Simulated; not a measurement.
**CH5N (SMILES CN): density, localisation and related maps**

```xyz
7

C    -0.4133   -0.8166   -0.3694
N    -1.3531    0.1538    0.1681
H     0.3641   -0.4198   -1.0589
H     0.1131   -1.3206    0.4575
H    -0.9619   -1.6011   -0.9157
H    -0.8482    0.8862    0.6674
H    -1.8359    0.6287   -0.5947
```

Geometry: r2SCAN-D4/def2-SVP.

Computed with isolated molecule in a Gaussian basis; Kohn-Sham density functional theory, functional PBE0.

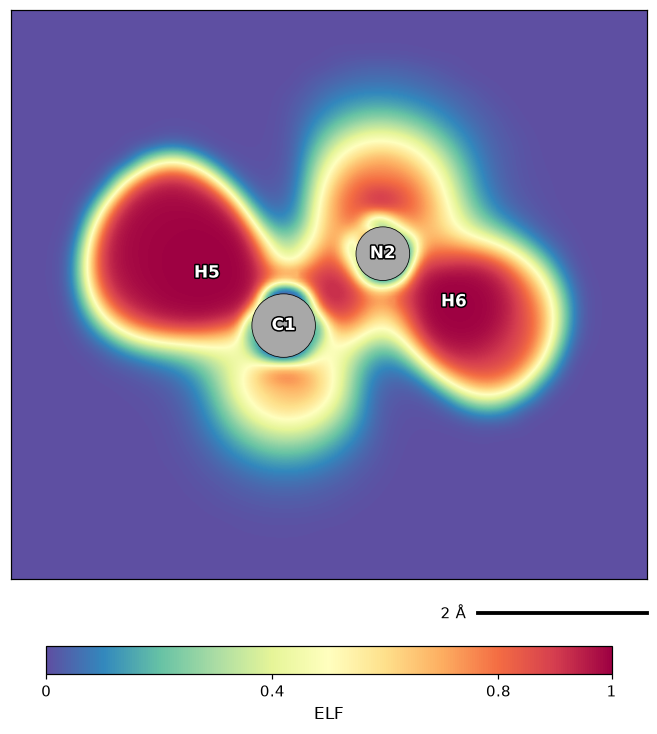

Figure 1. ELF on the plane of atoms C1, N2 and H6. Grey discs cover the atomic cores.

Question: What do the fields say about this system?

Answer: Atoms in the plane: C, N and H.
C–N (1.45 Å): the ELF peaks at about 0.90 between the atoms: a covalent bond.
N–H (1.02 Å): the ELF climbs to about 1 towards the hydrogen, as it does in any bond to H: an ordinary covalent bond to hydrogen.
C–H (1.10 Å): the ELF climbs to about 1 towards the hydrogen (an ordinary covalent bond to hydrogen).

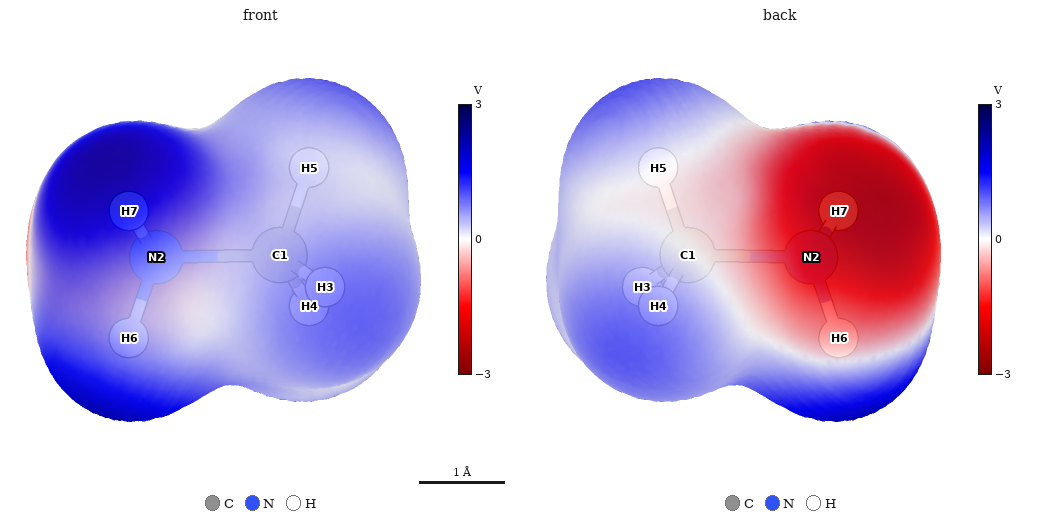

Figure 2. The molecular electrostatic potential painted on the density surface at 0.004 e/bohr³, seen from the front and from behind; red is negative and blue positive.

Question: Which sites attract a positive test charge, and which a negative one?

Answer: A positive charge is drawn to the negative regions and a negative charge to the positive ones. The most negative region (about −2.2 V) lies over N2, the most positive (about +2.1 V) over H6 and H7. N2 is a likely acceptor of a hydrogen bond.

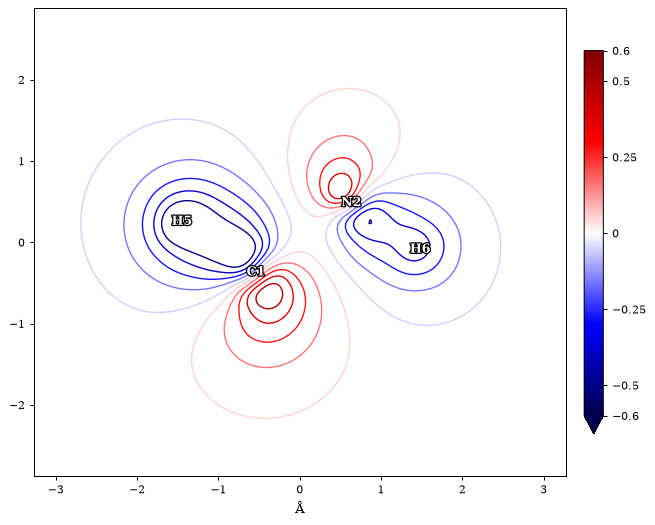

Figure 3. The HOMO−1 on the plane of atoms C1, N2 and H6 (values in Å⁻³ᐟ²; the overall sign is arbitrary).

Question: What is the character of this orbital?

Answer: It lies mainly on C1 (about 35 %), H4 (about 15 %), H5 (about 15 %) and N2 (about 15 %). Its energy is −10.19 eV.

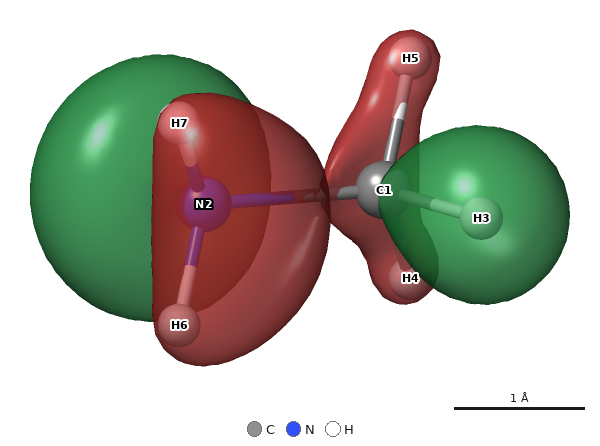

Figure 4. The HOMO at ±0.15 Å⁻³ᐟ² (green and red are the two phases), seen at a tilt.

Question: Describe this orbital and give its energy.

Answer: By Hirshfeld shares it lies mainly on N2 (about 65 %), C1 (about 10 %) and H3 (about 10 %). Its energy is −6.94 eV.

The run behind this (7 atoms in its input) took 2.4 s on one thread of Intel Xeon Platinum 8175M (Skylake/Cascade Lake). Launch command: `dft run input.yaml --threads 1 --pin off --max-ram 2610MiB --events-out events.jsonl --progress --plain --runs-dir runs`. The host was shared, so the time is rough. The program was a development build.
